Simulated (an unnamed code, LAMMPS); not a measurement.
**Aqueous NH4+ and triflate, 1.9 mol of salt per kg of water on h-BN at 400 K (164 atoms), the geometry as built**

Calculated values (unnamed code, Kohn-Sham DFT, revPBE+D4, PAW (set soft_2), plane waves; cutoff 420 eV, Γ point, fixed occupations) for the geometry as built.

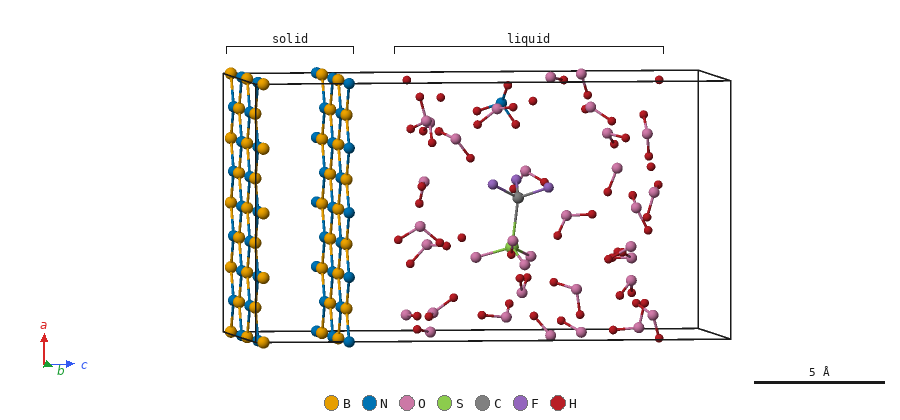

The structure (boron orange, nitrogen blue, oxygen pink, sulfur green, carbon grey, fluorine purple, hydrogen red). Bonds to atoms that aren't drawn are left out. Some periodic images of atoms are drawn too.

Extended XYZ; positions in Å, forces in eV/Å, q the intrinsic-atomic-orbital charge in e:

```xyz
164
Lattice="10.000 0.000 0.000 0.000 8.660 0.000 0.000 0.000 18.565" Properties=species:S:1:pos:R:3:charge:R:1:forces:R:3 pbc="T T T"
B 0.000 0.000 0.000 0.38 0.045 0.130 0.082
N 1.250 0.722 0.000 -0.39 0.010 -0.130 0.088
B 1.250 2.165 0.000 0.40 -0.015 0.145 -0.067
N 0.000 2.887 0.000 -0.40 -0.029 -0.144 0.090
B 0.000 4.330 0.000 0.40 -0.021 0.109 -0.033
N 1.250 5.052 0.000 -0.40 0.033 -0.093 0.041
B 1.250 6.495 0.000 0.39 -0.006 0.134 0.044
N 0.000 7.217 0.000 -0.39 0.011 -0.112 0.030
B 2.500 0.000 0.000 0.39 -0.080 0.116 0.045
N 3.750 0.722 0.000 -0.40 -0.014 -0.086 -0.048
B 3.750 2.165 0.000 0.37 -0.072 0.160 0.182
N 2.500 2.887 0.000 -0.39 0.105 -0.107 0.111
B 2.500 4.330 0.000 0.39 -0.016 0.104 0.073
N 3.750 5.052 0.000 -0.39 -0.005 -0.179 0.034
B 3.750 6.495 0.000 0.39 0.101 0.167 0.008
N 2.500 7.217 0.000 -0.39 -0.001 -0.125 0.035
B 5.000 0.000 0.000 0.39 0.091 0.020 0.037
N 6.250 0.722 0.000 -0.39 -0.014 -0.037 0.086
B 6.250 2.165 0.000 0.39 -0.021 0.033 0.088
N 5.000 2.887 0.000 -0.39 -0.007 -0.115 0.111
B 5.000 4.330 0.000 0.38 -0.003 0.196 0.159
N 6.250 5.052 0.000 -0.39 0.071 -0.298 0.203
B 6.250 6.495 0.000 0.40 0.000 0.216 -0.081
N 5.000 7.217 0.000 -0.39 -0.046 -0.080 0.140
B 7.500 0.000 0.000 0.39 -0.054 0.019 0.023
N 8.750 0.722 0.000 -0.40 0.016 -0.111 0.002
B 8.750 2.165 0.000 0.39 0.103 0.138 0.048
N 7.500 2.887 0.000 -0.40 -0.038 -0.131 -0.053
B 7.500 4.330 0.000 0.38 0.011 0.243 0.166
N 8.750 5.052 0.000 -0.39 -0.012 -0.151 0.059
B 8.750 6.495 0.000 0.39 -0.099 0.144 -0.028
N 7.500 7.217 0.000 -0.39 -0.016 -0.108 0.172
B 0.000 1.443 3.350 0.40 0.083 0.308 -0.027
N 1.250 2.165 3.350 -0.39 0.032 -0.130 -0.178
B 1.250 3.608 3.350 0.40 -0.085 -0.007 -0.031
N 0.000 4.330 3.350 -0.39 0.016 -0.110 0.013
B 0.000 5.774 3.350 0.39 -0.036 0.116 -0.078
N 1.250 6.495 3.350 -0.39 0.018 -0.118 -0.001
B 1.250 7.939 3.350 0.38 0.071 0.092 -0.181
N 0.000 0.000 3.350 -0.39 0.033 -0.162 0.121
B 2.500 1.443 3.350 0.39 -0.083 0.223 -0.095
N 3.750 2.165 3.350 -0.39 -0.021 -0.114 0.011
B 3.750 3.608 3.350 0.38 0.062 0.047 -0.161
N 2.500 4.330 3.350 -0.39 0.056 -0.083 0.085
B 2.500 5.774 3.350 0.38 -0.028 0.194 -0.164
N 3.750 6.495 3.350 -0.39 -0.052 -0.195 0.021
B 3.750 7.939 3.350 0.40 0.073 0.170 -0.052
N 2.500 0.000 3.350 -0.39 -0.043 -0.172 0.036
B 5.000 1.443 3.350 0.40 0.051 0.126 -0.046
N 6.250 2.165 3.350 -0.39 0.005 -0.118 -0.057
B 6.250 3.608 3.350 0.40 0.029 0.084 -0.053
N 5.000 4.330 3.350 -0.39 -0.072 -0.117 0.003
B 5.000 5.774 3.350 0.39 0.116 0.172 -0.098
N 6.250 6.495 3.350 -0.39 -0.009 -0.153 -0.042
B 6.250 7.939 3.350 0.40 -0.019 0.104 -0.053
N 5.000 0.000 3.350 -0.39 -0.039 -0.142 -0.037
B 7.500 1.443 3.350 0.40 -0.052 0.143 -0.067
N 8.750 2.165 3.350 -0.39 0.008 -0.149 0.005
B 8.750 3.608 3.350 0.39 -0.005 0.137 -0.108
N 7.500 4.330 3.350 -0.39 0.007 -0.157 -0.012
B 7.500 5.774 3.350 0.40 -0.051 0.136 -0.059
N 8.750 6.495 3.350 -0.39 0.042 -0.113 0.003
B 8.750 7.939 3.350 0.39 -0.120 0.075 -0.113
N 7.500 0.000 3.350 -0.39 0.060 -0.143 -0.006
O 3.039 4.569 8.908 -0.86 0.924 -0.967 -0.932
S 3.438 4.877 10.271 2.21 -1.321 0.377 0.125
O 3.026 3.803 11.165 -0.83 0.627 0.661 0.518
O 2.814 6.167 10.583 -0.87 0.627 0.217 0.776
C 5.358 5.099 10.477 0.60 2.815 0.346 0.526
F 5.997 3.906 10.581 -0.21 -1.335 0.826 -0.173
F 5.912 5.758 9.395 -0.26 -1.287 -0.676 0.213
F 5.784 5.877 11.553 -0.26 -1.550 -0.962 -0.739
N 8.819 0.791 10.455 -0.61 1.425 -0.900 -0.539
H 8.520 0.892 9.489 0.33 -0.118 0.149 -0.762
H 7.987 0.833 11.015 0.35 -1.149 0.338 0.967
H 9.540 1.517 10.604 0.35 -0.267 -0.303 0.276
H 9.266 8.509 10.556 0.34 -0.217 1.019 -0.160
O 3.032 5.778 14.813 -0.70 0.068 -0.789 -0.862
H 3.296 6.613 14.329 0.38 -0.186 -0.378 0.273
H 3.010 5.013 14.170 0.40 0.164 1.226 0.546
O 5.553 5.570 15.726 -0.75 0.313 -0.821 0.364
H 5.802 4.647 16.018 0.38 -0.958 1.126 -0.583
H 4.593 5.583 15.446 0.37 0.678 -0.314 0.244
O 8.315 4.250 7.014 -0.75 -0.282 -0.544 -0.986
H 9.257 4.435 6.736 0.37 -0.701 -0.695 0.562
H 7.972 3.451 6.519 0.38 0.652 1.254 0.383
O 0.297 7.450 6.704 -0.73 -0.359 0.842 -0.365
H 9.381 7.514 7.099 0.38 0.889 0.260 -0.430
H 0.444 8.215 6.076 0.40 -0.394 -1.093 0.839
O 5.880 2.638 7.167 -0.78 -0.004 0.639 -0.210
H 5.019 2.144 7.053 0.38 0.584 0.612 -0.034
H 5.746 3.601 6.931 0.39 -0.586 -1.141 0.214
O 8.736 3.623 9.877 -0.82 -0.419 0.650 -0.268
H 8.139 3.763 9.088 0.38 1.041 0.216 0.959
H 8.839 4.484 10.374 0.37 -0.232 -0.869 -0.717
O 6.237 0.213 15.068 -0.75 -0.278 -0.732 0.246
H 5.310 0.074 14.720 0.38 0.515 -0.296 -0.019
H 6.663 7.987 15.248 0.39 -0.432 1.193 -0.206
O 1.937 7.894 12.348 -0.74 -0.415 -0.223 -0.298
H 0.951 7.820 12.498 0.38 0.790 0.148 -0.237
H 2.192 7.362 11.541 0.37 -0.459 0.500 1.459
O 7.881 6.716 15.290 -0.81 0.540 -0.557 -0.043
H 8.590 6.012 15.248 0.38 -0.631 0.744 0.283
H 6.988 6.284 15.412 0.37 0.421 -0.422 -0.008
O 0.304 5.220 15.176 -0.76 0.025 -0.013 -0.548
H 0.207 4.981 14.210 0.37 0.767 0.114 1.355
H 1.262 5.425 15.374 0.38 -0.991 -0.174 -0.618
O 1.979 2.114 15.338 -0.80 -0.403 0.498 0.024
H 1.461 1.270 15.478 0.37 -0.036 0.981 -0.462
H 1.432 2.756 14.800 0.38 0.220 -1.237 0.607
O 7.744 6.979 7.764 -0.78 -0.291 -0.309 -0.044
H 8.001 6.176 7.226 0.39 -1.027 0.269 0.844
H 6.985 6.744 8.372 0.40 1.310 0.128 -1.147
O 8.098 1.191 7.597 -0.77 0.005 -0.786 0.071
H 7.728 0.270 7.475 0.38 0.018 1.082 0.065
H 7.349 1.854 7.592 0.38 -0.138 -0.819 -0.244
O 8.990 8.003 12.889 -0.76 -0.172 -0.592 0.333
H 8.462 8.358 13.660 0.39 0.601 -1.036 -1.058
H 8.868 7.012 12.829 0.39 -0.183 1.432 0.403
O 4.269 4.947 6.673 -0.79 -0.603 0.158 -0.967
H 3.754 4.950 5.816 0.38 0.516 0.013 1.421
H 3.633 4.935 7.444 0.37 0.616 0.007 -1.157
O 0.879 7.961 9.596 -0.76 0.456 -0.925 -0.612
H 0.975 8.134 8.616 0.38 0.015 -0.641 1.085
H 1.364 7.119 9.836 0.36 -0.751 1.092 -1.011
O 4.522 2.380 12.766 -0.79 -0.579 0.581 0.328
H 3.776 2.895 12.344 0.36 1.252 -0.713 0.792
H 4.576 2.609 13.738 0.36 -0.301 -0.010 -0.747
O 1.515 1.736 11.125 -0.78 0.285 0.326 0.280
H 2.115 2.511 10.929 0.37 -0.572 -1.279 0.255
H 2.064 0.961 11.439 0.38 -0.583 0.797 -0.359
O 3.860 8.484 9.775 -0.80 -0.290 -0.230 -0.427
H 3.593 0.361 8.975 0.38 0.081 -0.958 0.731
H 3.286 7.667 9.833 0.35 0.854 1.408 -0.480
O 3.388 1.455 7.456 -0.72 0.051 0.790 0.169
H 3.370 2.218 8.102 0.39 -0.520 -0.715 -1.102
H 2.660 1.573 6.781 0.40 0.301 0.081 1.119
O 6.179 0.746 11.410 -0.82 -0.215 -0.495 -0.058
H 5.773 1.397 12.051 0.38 -0.320 -0.620 -0.748
H 5.461 0.167 11.023 0.38 0.554 1.124 0.507
O 0.030 5.364 11.712 -0.78 0.394 0.332 -0.701
H 9.880 4.598 12.337 0.36 0.501 -0.250 -0.664
H 0.781 5.145 11.090 0.37 -1.086 0.013 1.261
O 0.913 4.791 7.194 -0.77 0.619 0.440 0.144
H 0.814 5.741 6.898 0.38 0.417 -0.561 0.454
H 1.491 4.755 8.009 0.38 -0.837 0.316 -0.980
O 0.040 3.186 13.227 -0.75 -0.024 -0.417 -0.265
H 0.470 2.621 12.524 0.38 -0.263 0.036 0.415
H 9.200 2.744 13.542 0.39 0.367 -0.073 -0.151
O 0.929 8.275 15.282 -0.73 -0.512 -0.939 0.095
H 0.023 7.964 15.568 0.40 1.320 0.024 -0.563
H 1.368 7.563 14.733 0.38 -1.137 0.792 0.821
O 7.692 2.244 14.388 -0.78 0.357 1.409 0.552
H 7.543 3.035 14.983 0.38 0.064 -1.412 -0.683
H 7.231 1.445 14.774 0.37 -0.095 0.343 -0.150
O 3.607 8.508 14.387 -0.73 -0.265 -0.401 0.541
H 3.120 8.448 13.516 0.38 -0.064 0.486 0.636
H 2.996 0.219 15.086 0.39 0.723 -0.281 -1.345
O 4.825 2.812 15.431 -0.72 -0.093 -0.570 0.488
H 3.946 2.745 15.905 0.39 0.901 -0.478 -0.703
H 5.268 1.915 15.422 0.38 -0.774 0.900 0.523
O 0.693 1.834 6.583 -0.79 -0.229 0.475 -0.062
H 9.769 1.462 6.665 0.37 0.646 1.004 0.479
H 0.693 2.792 6.871 0.39 -0.449 -1.191 -0.377
```

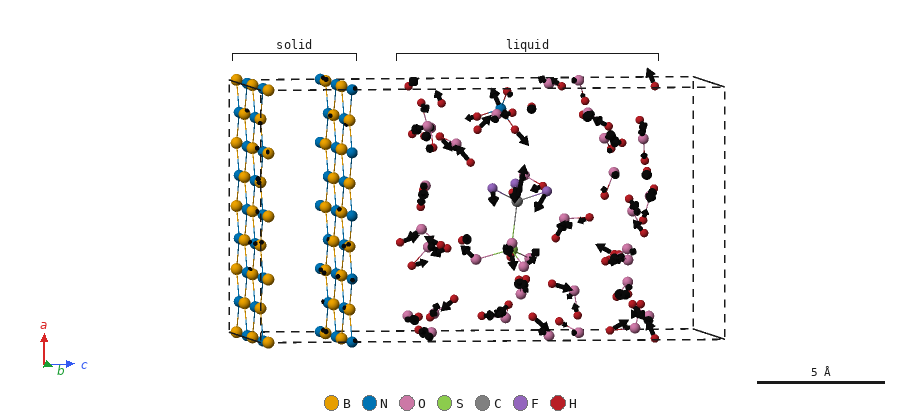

The forces as arrows, the longest 2.88 eV/Å. Bonds to atoms that aren't drawn are left out. S lies hidden behind other atoms in this view. Some periodic images of atoms are drawn too.

The force components of 0.54 eV/Å r.m.s. hold both thermal displacement and the mismatch between the potential that made the cell and DFT, above all in bond lengths inside molecules. The network of contacts between molecules at the start is that of the classical potential that made the cell, and needn't be the one that DFT or experiment would give. Only the Γ point is sampled, in a cell whose shortest periodic width is 9 Å.

The r.m.s. force component is 0.544 eV/Å; the longest force, 2.88 eV/Å, acts on C69.

The run (unnamed code, SCF and DOS, revPBE+D4, B32H62CSN33O32F3, 164 atoms, k-mesh 1×1×1, cutoff 420 eV) took 17 s on 4 threads of Intel Xeon 6975P-C (Granite Rapids), shared host.

[Logs are printed without paths, hosts, clocks, repeated set-up lines and the standing remarks that a program may print on its own settings, such as how far it seeks lower states.]

[Hosts, paths, dates, database ids (printed as entryN), source tags and the programs' standing remarks are cut or masked in the printed files.]
